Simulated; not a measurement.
## Molecular dynamics, with input and output: SiNH₆F (part 1 of 3)

The run: molecular dynamics of SiNH₆F. Method and program: RKS PBE-D4/def2-SVP.

It belongs to a series of runs on one base structure; here: dynamics from the highest image of the converged band.

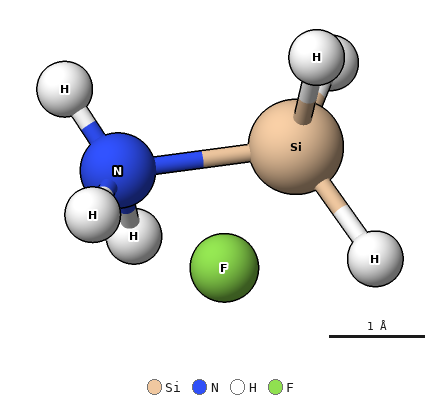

Figure 1. The structure as given in the input (ball-and-stick view, seen at a tilt). Bond lengths as drawn: H–N 1.03 to 1.21 Å, H–Si 1.50 to 1.53 Å and N–Si 1.90 Å.

Input file
```yaml
crystal:
  periodic: [false, false, false]
  atoms:
    - { symbol: Si, position_ang: [0.076935, -0.100749, 0.100184] }
    - { symbol: "N", position_ang: [0.124476, -0.172031, 2.000745] }
    - { symbol: H, position_ang: [-0.798211, -0.236468, 2.45011] }
    - { symbol: H, position_ang: [0.649166, 0.593188, 2.444159] }
    - { symbol: H, position_ang: [1.384087, 0.251809, -0.541545] }
    - { symbol: H, position_ang: [-0.691861, 1.217715, -0.028661] }
    - { symbol: H, position_ang: [-0.880517, -1.068165, -0.52613] }
    - { symbol: F, position_ang: [1.079035, -1.809266, 0.744279] }
    - { symbol: H, position_ang: [0.717889, -1.196234, 1.756161] }
basis:
  gaussian: { orbitals: def2-SVP }
hamiltonian:
  xc: pbe
  dispersion: d4
md:
  timestep: 0.5
  n_steps: 200
  ensemble: nve
  temperature: 300.0
  initial_velocities: maxwell_boltzmann
  seed: 7267
```

Run on 1 thread of Arm Neoverse V1, 24 GiB of memory available, shared host.

Launched with:
```bash
dft run input.yaml --threads 1 --pin off --max-ram 2048MiB --backend cpu --events-out ev --progress --plain --runs-dir out
```

Log
```
Engine: dft, aarch64-unknown-linux-gnu
Functional definition: PBE
  parameter kappa = 0.804
  parameter beta = 0.06672455060314922
  exchange = pbe_x(kappa = kappa, mu = beta*pi^2/3)
  correlation = pbe_c(beta = beta)
864 factors; their error is unknown
mean field evaluation 1: about -12161.6405 eV, gradient 5.7e1 eV
mean field evaluation 2: about -12149.5415 eV, gradient 9.4e1 eV
mean field evaluation 4: about -12167.7725 eV, gradient 2.2e0 eV
mean field evaluation 8: about -12167.7821 eV, gradient 1.3e-1 eV
mean field evaluation 16: about -12167.7248 eV, gradient 3.8e-5 eV
mean field -12167.72483718 eV, -447.1556401861 hartree, gradient 3.8e-5 eV, S^2 0.000000; 0 other end points of the search recorded, 0 dependent functions left out
the calculation of the forces begins
reference -12167.72486870 eV, -447.1556413445 hartree; 18, 18 occupied and 58, 58 virtual orbitals, 864 factors
md step     0: t =     0.00 fs  T =   300.0 K  F+E_penalty+E_count = -12167.84975639 eV  E_kin = 0.271446 eV  conserved = -12167.57831039 eV  (25 SCF iters)
these checks for a lower state are left out or cut short: starts, cluster_reference, orbital_swaps, neighbouring_geometries, increment
864 factors; their error is unknown
mean field -12167.71804919 eV, -447.1553907324 hartree, gradient 9.3e-6 eV, S^2 0.000000; 0 other end points of the search recorded, 0 dependent functions left out
the calculation of the forces begins
reference -12167.71808074 eV, -447.1553918915 hartree; 18, 18 occupied and 58, 58 virtual orbitals, 864 factors
md step     1: t =     0.50 fs  T =   292.6 K  F+E_penalty+E_count = -12167.84305822 eV  E_kin = 0.264795 eV  conserved = -12167.57826355 eV  (29 SCF iters)
[... from here on the SCF iterations and repeated set-up lines of each step are left out, up to the last step ...]
md step     2: t =     1.00 fs  T =   271.9 K  F+E_penalty+E_count = -12167.82407556 eV  E_kin = 0.246007 eV  conserved = -12167.57806869 eV  (27 SCF iters)
md step     3: t =     1.50 fs  T =   241.2 K  F+E_penalty+E_count = -12167.79600190 eV  E_kin = 0.218240 eV  conserved = -12167.57776162 eV  (27 SCF iters)
md step     4: t =     2.00 fs  T =   206.0 K  F+E_penalty+E_count = -12167.76376580 eV  E_kin = 0.186359 eV  conserved = -12167.57740721 eV  (27 SCF iters)
md step     5: t =     2.50 fs  T =   172.3 K  F+E_penalty+E_count = -12167.73300966 eV  E_kin = 0.155926 eV  conserved = -12167.57708343 eV  (27 SCF iters)
md step     6: t =     3.00 fs  T =   145.9 K  F+E_penalty+E_count = -12167.70885965 eV  E_kin = 0.131995 eV  conserved = -12167.57686429 eV  (28 SCF iters)
md step     7: t =     3.50 fs  T =   130.4 K  F+E_penalty+E_count = -12167.69478071 eV  E_kin = 0.117983 eV  conserved = -12167.57679771 eV  (28 SCF iters)
md step     8: t =     4.00 fs  T =   127.0 K  F+E_penalty+E_count = -12167.69184327 eV  E_kin = 0.114953 eV  conserved = -12167.57689018 eV  (28 SCF iters)
md step     9: t =     4.50 fs  T =   134.3 K  F+E_penalty+E_count = -12167.69863273 eV  E_kin = 0.121529 eV  conserved = -12167.57710362 eV  (28 SCF iters)
md step    10: t =     5.00 fs  T =   148.6 K  F+E_penalty+E_count = -12167.71183381 eV  E_kin = 0.134464 eV  conserved = -12167.57736989 eV  (28 SCF iters)
md step    11: t =     5.50 fs  T =   165.4 K  F+E_penalty+E_count = -12167.72726974 eV  E_kin = 0.149653 eV  conserved = -12167.57761684 eV  (28 SCF iters)
md step    12: t =     6.00 fs  T =   180.4 K  F+E_penalty+E_count = -12167.74100527 eV  E_kin = 0.163212 eV  conserved = -12167.57779372 eV  (28 SCF iters)
md step    13: t =     6.50 fs  T =   190.4 K  F+E_penalty+E_count = -12167.75012892 eV  E_kin = 0.172244 eV  conserved = -12167.57788475 eV  (28 SCF iters)
md step    14: t =     7.00 fs  T =   193.5 K  F+E_penalty+E_count = -12167.75301843 eV  E_kin = 0.175115 eV  conserved = -12167.57790349 eV  (28 SCF iters)
md step    15: t =     7.50 fs  T =   189.3 K  F+E_penalty+E_count = -12167.74916951 eV  E_kin = 0.171295 eV  conserved = -12167.57787436 eV  (28 SCF iters)
md step    16: t =     8.00 fs  T =   178.0 K  F+E_penalty+E_count = -12167.73885901 eV  E_kin = 0.161047 eV  conserved = -12167.57781174 eV  (30 SCF iters)
md step    17: t =     8.50 fs  T =   160.5 K  F+E_penalty+E_count = -12167.72292249 eV  E_kin = 0.145205 eV  conserved = -12167.57771769 eV  (26 SCF iters)
md step    18: t =     9.00 fs  T =   138.3 K  F+E_penalty+E_count = -12167.70273046 eV  E_kin = 0.125143 eV  conserved = -12167.57758716 eV  (30 SCF iters)
md step    19: t =     9.50 fs  T =   113.7 K  F+E_penalty+E_count = -12167.68026722 eV  E_kin = 0.102846 eV  conserved = -12167.57742118 eV  (30 SCF iters)
md step    20: t =    10.00 fs  T =    89.4 K  F+E_penalty+E_count = -12167.65811252 eV  E_kin = 0.080878 eV  conserved = -12167.57723404 eV  (30 SCF iters)
md step    21: t =    10.50 fs  T =    68.7 K  F+E_penalty+E_count = -12167.63919742 eV  E_kin = 0.062142 eV  conserved = -12167.57705521 eV  (29 SCF iters)
md step    22: t =    11.00 fs  T =    54.6 K  F+E_penalty+E_count = -12167.62633255 eV  E_kin = 0.049412 eV  conserved = -12167.57692055 eV  (29 SCF iters)
md step    23: t =    11.50 fs  T =    49.5 K  F+E_penalty+E_count = -12167.62163974 eV  E_kin = 0.044779 eV  conserved = -12167.57686060 eV  (29 SCF iters)
md step    24: t =    12.00 fs  T =    54.3 K  F+E_penalty+E_count = -12167.62606606 eV  E_kin = 0.049175 eV  conserved = -12167.57689137 eV  (28 SCF iters)
md step    25: t =    12.50 fs  T =    68.7 K  F+E_penalty+E_count = -12167.63912745 eV  E_kin = 0.062117 eV  conserved = -12167.57701038 eV  (29 SCF iters)
md step    26: t =    13.00 fs  T =    90.3 K  F+E_penalty+E_count = -12167.65894790 eV  E_kin = 0.081750 eV  conserved = -12167.57719828 eV  (29 SCF iters)
md step    27: t =    13.50 fs  T =   116.2 K  F+E_penalty+E_count = -12167.68257156 eV  E_kin = 0.105148 eV  conserved = -12167.57742385 eV  (29 SCF iters)
md step    28: t =    14.00 fs  T =   142.4 K  F+E_penalty+E_count = -12167.70646839 eV  E_kin = 0.128818 eV  conserved = -12167.57765059 eV  (28 SCF iters)
md step    29: t =    14.50 fs  T =   165.0 K  F+E_penalty+E_count = -12167.72713038 eV  E_kin = 0.149289 eV  conserved = -12167.57784120 eV  (28 SCF iters)
md step    30: t =    15.00 fs  T =   180.9 K  F+E_penalty+E_count = -12167.74166144 eV  E_kin = 0.163697 eV  conserved = -12167.57796451 eV  (28 SCF iters)
md step    31: t =    15.50 fs  T =   188.2 K  F+E_penalty+E_count = -12167.74825822 eV  E_kin = 0.170256 eV  conserved = -12167.57800222 eV  (28 SCF iters)
md step    32: t =    16.00 fs  T =   186.3 K  F+E_penalty+E_count = -12167.74648981 eV  E_kin = 0.168537 eV  conserved = -12167.57795234 eV  (29 SCF iters)
md step    33: t =    16.50 fs  T =   176.3 K  F+E_penalty+E_count = -12167.73732139 eV  E_kin = 0.159495 eV  conserved = -12167.57782605 eV  (28 SCF iters)
md step    34: t =    17.00 fs  T =   160.5 K  F+E_penalty+E_count = -12167.72290442 eV  E_kin = 0.145257 eV  conserved = -12167.57764703 eV  (28 SCF iters)
md step    35: t =    17.50 fs  T =   142.3 K  F+E_penalty+E_count = -12167.70619163 eV  E_kin = 0.128748 eV  conserved = -12167.57744411 eV  (28 SCF iters)
md step    36: t =    18.00 fs  T =   125.1 K  F+E_penalty+E_count = -12167.69046612 eV  E_kin = 0.113215 eV  conserved = -12167.57725078 eV  (26 SCF iters)
md step    37: t =    18.50 fs  T =   112.4 K  F+E_penalty+E_count = -12167.67882235 eV  E_kin = 0.101722 eV  conserved = -12167.57710067 eV  (28 SCF iters)
md step    38: t =    19.00 fs  T =   106.8 K  F+E_penalty+E_count = -12167.67364288 eV  E_kin = 0.096619 eV  conserved = -12167.57702416 eV  (29 SCF iters)
md step    39: t =    19.50 fs  T =   109.5 K  F+E_penalty+E_count = -12167.67613748 eV  E_kin = 0.099098 eV  conserved = -12167.57703954 eV  (29 SCF iters)
md step    40: t =    20.00 fs  T =   120.4 K  F+E_penalty+E_count = -12167.68606545 eV  E_kin = 0.108920 eV  conserved = -12167.57714590 eV  (29 SCF iters)
md step    41: t =    20.50 fs  T =   137.5 K  F+E_penalty+E_count = -12167.70174577 eV  E_kin = 0.124424 eV  conserved = -12167.57732178 eV  (29 SCF iters)
md step    42: t =    21.00 fs  T =   157.9 K  F+E_penalty+E_count = -12167.72037759 eV  E_kin = 0.142847 eV  conserved = -12167.57753084 eV  (30 SCF iters)
md step    43: t =    21.50 fs  T =   177.8 K  F+E_penalty+E_count = -12167.73859331 eV  E_kin = 0.160862 eV  conserved = -12167.57773155 eV  (30 SCF iters)
md step    44: t =    22.00 fs  T =   193.7 K  F+E_penalty+E_count = -12167.75310523 eV  E_kin = 0.175219 eV  conserved = -12167.57788647 eV  (30 SCF iters)
md step    45: t =    22.50 fs  T =   202.6 K  F+E_penalty+E_count = -12167.76130341 eV  E_kin = 0.183334 eV  conserved = -12167.57796898 eV  (30 SCF iters)
md step    46: t =    23.00 fs  T =   203.1 K  F+E_penalty+E_count = -12167.76169960 eV  E_kin = 0.183732 eV  conserved = -12167.57796754 eV  (30 SCF iters)
md step    47: t =    23.50 fs  T =   194.8 K  F+E_penalty+E_count = -12167.75415567 eV  E_kin = 0.176276 eV  conserved = -12167.57788005 eV  (30 SCF iters)
md step    48: t =    24.00 fs  T =   179.2 K  F+E_penalty+E_count = -12167.73990569 eV  E_kin = 0.162185 eV  conserved = -12167.57772022 eV  (30 SCF iters)
md step    49: t =    24.50 fs  T =   159.0 K  F+E_penalty+E_count = -12167.72135847 eV  E_kin = 0.143845 eV  conserved = -12167.57751319 eV  (30 SCF iters)
md step    50: t =    25.00 fs  T =   137.5 K  F+E_penalty+E_count = -12167.70170939 eV  E_kin = 0.124415 eV  conserved = -12167.57729403 eV  (30 SCF iters)
md step    51: t =    25.50 fs  T =   118.6 K  F+E_penalty+E_count = -12167.68438088 eV  E_kin = 0.107278 eV  conserved = -12167.57710286 eV  (30 SCF iters)
md step    52: t =    26.00 fs  T =   105.4 K  F+E_penalty+E_count = -12167.67236769 eV  E_kin = 0.095389 eV  conserved = -12167.57697824 eV  (30 SCF iters)
md step    53: t =    26.50 fs  T =   100.2 K  F+E_penalty+E_count = -12167.66762890 eV  E_kin = 0.090686 eV  conserved = -12167.57694313 eV  (30 SCF iters)
md step    54: t =    27.00 fs  T =   103.6 K  F+E_penalty+E_count = -12167.67072684 eV  E_kin = 0.093731 eV  conserved = -12167.57699593 eV  (26 SCF iters)
md step    55: t =    27.50 fs  T =   114.6 K  F+E_penalty+E_count = -12167.68084713 eV  E_kin = 0.103735 eV  conserved = -12167.57711237 eV  (29 SCF iters)
md step    56: t =    28.00 fs  T =   131.4 K  F+E_penalty+E_count = -12167.69617475 eV  E_kin = 0.118918 eV  conserved = -12167.57725687 eV  (30 SCF iters)
md step    57: t =    28.50 fs  T =   151.5 K  F+E_penalty+E_count = -12167.71444081 eV  E_kin = 0.137041 eV  conserved = -12167.57740004 eV  (30 SCF iters)
md step    58: t =    29.00 fs  T =   172.3 K  F+E_penalty+E_count = -12167.73339012 eV  E_kin = 0.155862 eV  conserved = -12167.57752842 eV  (29 SCF iters)
md step    59: t =    29.50 fs  T =   191.6 K  F+E_penalty+E_count = -12167.75101334 eV  E_kin = 0.173370 eV  conserved = -12167.57764378 eV  (29 SCF iters)
md step    60: t =    30.00 fs  T =   207.6 K  F+E_penalty+E_count = -12167.76554860 eV  E_kin = 0.187798 eV  conserved = -12167.57775080 eV  (29 SCF iters)
md step    61: t =    30.50 fs  T =   218.3 K  F+E_penalty+E_count = -12167.77541226 eV  E_kin = 0.197566 eV  conserved = -12167.57784646 eV  (29 SCF iters)
md step    62: t =    31.00 fs  T =   222.5 K  F+E_penalty+E_count = -12167.77924619 eV  E_kin = 0.201332 eV  conserved = -12167.57791437 eV  (29 SCF iters)
md step    63: t =    31.50 fs  T =   219.1 K  F+E_penalty+E_count = -12167.77618333 eV  E_kin = 0.198259 eV  conserved = -12167.57792385 eV  (29 SCF iters)
md step    64: t =    32.00 fs  T =   208.3 K  F+E_penalty+E_count = -12167.76629001 eV  E_kin = 0.188443 eV  conserved = -12167.57784696 eV  (30 SCF iters)
md step    65: t =    32.50 fs  T =   191.5 K  F+E_penalty+E_count = -12167.75096935 eV  E_kin = 0.173295 eV  conserved = -12167.57767457 eV  (29 SCF iters)
md step    66: t =    33.00 fs  T =   172.0 K  F+E_penalty+E_count = -12167.73307584 eV  E_kin = 0.155647 eV  conserved = -12167.57742840 eV  (29 SCF iters)
md step    67: t =    33.50 fs  T =   154.1 K  F+E_penalty+E_count = -12167.71656597 eV  E_kin = 0.139405 eV  conserved = -12167.57716048 eV  (29 SCF iters)
md step    68: t =    34.00 fs  T =   142.3 K  F+E_penalty+E_count = -12167.70569115 eV  E_kin = 0.128752 eV  conserved = -12167.57693921 eV  (29 SCF iters)
md step    69: t =    34.50 fs  T =   140.5 K  F+E_penalty+E_count = -12167.70393696 eV  E_kin = 0.127107 eV  conserved = -12167.57682961 eV  (29 SCF iters)
md step    70: t =    35.00 fs  T =   150.5 K  F+E_penalty+E_count = -12167.71302949 eV  E_kin = 0.136161 eV  conserved = -12167.57686891 eV  (28 SCF iters)
md step    71: t =    35.50 fs  T =   171.6 K  F+E_penalty+E_count = -12167.73235023 eV  E_kin = 0.155296 eV  conserved = -12167.57705430 eV  (29 SCF iters)
md step    72: t =    36.00 fs  T =   200.7 K  F+E_penalty+E_count = -12167.75897124 eV  E_kin = 0.181630 eV  conserved = -12167.57734128 eV  (26 SCF iters)
md step    73: t =    36.50 fs  T =   232.8 K  F+E_penalty+E_count = -12167.78833771 eV  E_kin = 0.210682 eV  conserved = -12167.57765612 eV  (29 SCF iters)
md step    74: t =    37.00 fs  T =   262.5 K  F+E_penalty+E_count = -12167.81541032 eV  E_kin = 0.237492 eV  conserved = -12167.57791872 eV  (28 SCF iters)
md step    75: t =    37.50 fs  T =   285.0 K  F+E_penalty+E_count = -12167.83591939 eV  E_kin = 0.257852 eV  conserved = -12167.57806706 eV  (28 SCF iters)
md step    76: t =    38.00 fs  T =   297.6 K  F+E_penalty+E_count = -12167.84734540 eV  E_kin = 0.269269 eV  conserved = -12167.57807616 eV  (28 SCF iters)
md step    77: t =    38.50 fs  T =   299.9 K  F+E_penalty+E_count = -12167.84934034 eV  E_kin = 0.271378 eV  conserved = -12167.57796239 eV  (28 SCF iters)
md step    78: t =    39.00 fs  T =   293.7 K  F+E_penalty+E_count = -12167.84351531 eV  E_kin = 0.265745 eV  conserved = -12167.57776989 eV  (28 SCF iters)
md step    79: t =    39.50 fs  T =   282.0 K  F+E_penalty+E_count = -12167.83275381 eV  E_kin = 0.255197 eV  conserved = -12167.57755718 eV  (28 SCF iters)
md step    80: t =    40.00 fs  T =   268.5 K  F+E_penalty+E_count = -12167.82032200 eV  E_kin = 0.242949 eV  conserved = -12167.57737287 eV  (28 SCF iters)
md step    81: t =    40.50 fs  T =   256.2 K  F+E_penalty+E_count = -12167.80909945 eV  E_kin = 0.231853 eV  conserved = -12167.57724615 eV  (28 SCF iters)
md step    82: t =    41.00 fs  T =   247.5 K  F+E_penalty+E_count = -12167.80111778 eV  E_kin = 0.223936 eV  conserved = -12167.57718172 eV  (28 SCF iters)
md step    83: t =    41.50 fs  T =   243.5 K  F+E_penalty+E_count = -12167.79746390 eV  E_kin = 0.220297 eV  conserved = -12167.57716714 eV  (28 SCF iters)
md step    84: t =    42.00 fs  T =   244.6 K  F+E_penalty+E_count = -12167.79845905 eV  E_kin = 0.221277 eV  conserved = -12167.57718191 eV  (28 SCF iters)
md step    85: t =    42.50 fs  T =   250.6 K  F+E_penalty+E_count = -12167.80397391 eV  E_kin = 0.226769 eV  conserved = -12167.57720502 eV  (27 SCF iters)
md step    86: t =    43.00 fs  T =   261.4 K  F+E_penalty+E_count = -12167.81374268 eV  E_kin = 0.236519 eV  conserved = -12167.57722364 eV  (27 SCF iters)
md step    87: t =    43.50 fs  T =   276.6 K  F+E_penalty+E_count = -12167.82755144 eV  E_kin = 0.250312 eV  conserved = -12167.57723904 eV  (27 SCF iters)
md step    88: t =    44.00 fs  T =   296.1 K  F+E_penalty+E_count = -12167.84520818 eV  E_kin = 0.267939 eV  conserved = -12167.57726932 eV  (28 SCF iters)
md step    89: t =    44.50 fs  T =   319.3 K  F+E_penalty+E_count = -12167.86626126 eV  E_kin = 0.288917 eV  conserved = -12167.57734404 eV  (28 SCF iters)
md step    90: t =    45.00 fs  T =   344.9 K  F+E_penalty+E_count = -12167.88956043 eV  E_kin = 0.312074 eV  conserved = -12167.57748664 eV  (28 SCF iters)
md step    91: t =    45.50 fs  T =   370.5 K  F+E_penalty+E_count = -12167.91291763 eV  E_kin = 0.335224 eV  conserved = -12167.57769404 eV  (26 SCF iters)
md step    92: t =    46.00 fs  T =   392.6 K  F+E_penalty+E_count = -12167.93318450 eV  E_kin = 0.355261 eV  conserved = -12167.57792393 eV  (28 SCF iters)
md step    93: t =    46.50 fs  T =   407.6 K  F+E_penalty+E_count = -12167.94692689 eV  E_kin = 0.368824 eV  conserved = -12167.57810257 eV  (28 SCF iters)
md step    94: t =    47.00 fs  T =   412.7 K  F+E_penalty+E_count = -12167.95155590 eV  E_kin = 0.373402 eV  conserved = -12167.57815409 eV  (28 SCF iters)
md step    95: t =    47.50 fs  T =   407.2 K  F+E_penalty+E_count = -12167.94646437 eV  E_kin = 0.368426 eV  conserved = -12167.57803813 eV  (28 SCF iters)
md step    96: t =    48.00 fs  T =   393.3 K  F+E_penalty+E_count = -12167.93362099 eV  E_kin = 0.355849 eV  conserved = -12167.57777179 eV  (28 SCF iters)
md step    97: t =    48.50 fs  T =   375.6 K  F+E_penalty+E_count = -12167.91728285 eV  E_kin = 0.339854 eV  conserved = -12167.57742882 eV  (28 SCF iters, 3 dispersion substeps)
md step    98: t =    49.00 fs  T =   360.0 K  F+E_penalty+E_count = -12167.90285702 eV  E_kin = 0.325745 eV  conserved = -12167.57711168 eV  (28 SCF iters, 3 dispersion substeps)
md step    99: t =    49.50 fs  T =   351.9 K  F+E_penalty+E_count = -12167.89532096 eV  E_kin = 0.318407 eV  conserved = -12167.57691431 eV  (28 SCF iters, 3 dispersion substeps)
md step   100: t =    50.00 fs  T =   354.7 K  F+E_penalty+E_count = -12167.89778411 eV  E_kin = 0.320898 eV  conserved = -12167.57688659 eV  (28 SCF iters, 3 dispersion substeps)
md step   101: t =    50.50 fs  T =   368.8 K  F+E_penalty+E_count = -12167.91070742 eV  E_kin = 0.333686 eV  conserved = -12167.57702161 eV  (28 SCF iters, 3 dispersion substeps)
md step   102: t =    51.00 fs  T =   392.0 K  F+E_penalty+E_count = -12167.93199203 eV  E_kin = 0.354727 eV  conserved = -12167.57726521 eV  (28 SCF iters, 3 dispersion substeps)
md step   103: t =    51.50 fs  T =   420.3 K  F+E_penalty+E_count = -12167.95779809 eV  E_kin = 0.380257 eV  conserved = -12167.57754127 eV  (28 SCF iters, 3 dispersion substeps)
md step   104: t =    52.00 fs  T =   448.6 K  F+E_penalty+E_count = -12167.98371314 eV  E_kin = 0.405933 eV  conserved = -12167.57777992 eV  (27 SCF iters, 3 dispersion substeps)
md step   105: t =    52.50 fs  T =   472.9 K  F+E_penalty+E_count = -12168.00584706 eV  E_kin = 0.427911 eV  conserved = -12167.57793616 eV  (28 SCF iters, 3 dispersion substeps)
md step   106: t =    53.00 fs  T =   490.2 K  F+E_penalty+E_count = -12168.02156003 eV  E_kin = 0.443565 eV  conserved = -12167.57799501 eV  (27 SCF iters, 3 dispersion substeps)
md step   107: t =    53.50 fs  T =   499.3 K  F+E_penalty+E_count = -12168.02972457 eV  E_kin = 0.451756 eV  conserved = -12167.57796834 eV  (27 SCF iters, 3 dispersion substeps)
md step   108: t =    54.00 fs  T =   500.3 K  F+E_penalty+E_count = -12168.03058129 eV  E_kin = 0.452700 eV  conserved = -12167.57788098 eV  (27 SCF iters, 3 dispersion substeps)
md step   109: t =    54.50 fs  T =   494.7 K  F+E_penalty+E_count = -12168.02536706 eV  E_kin = 0.447608 eV  conserved = -12167.57775888 eV  (27 SCF iters, 3 dispersion substeps)
md step   110: t =    55.00 fs  T =   484.4 K  F+E_penalty+E_count = -12168.01591236 eV  E_kin = 0.438293 eV  conserved = -12167.57761948 eV  (27 SCF iters, 3 dispersion substeps)
```

Run time: the PBE-D4/def2-SVP dynamics run behind this (9 atoms in its input) needed 6.2 min of wall time on one thread of Arm Neoverse V1. The machine was shared, and the program was a development build.
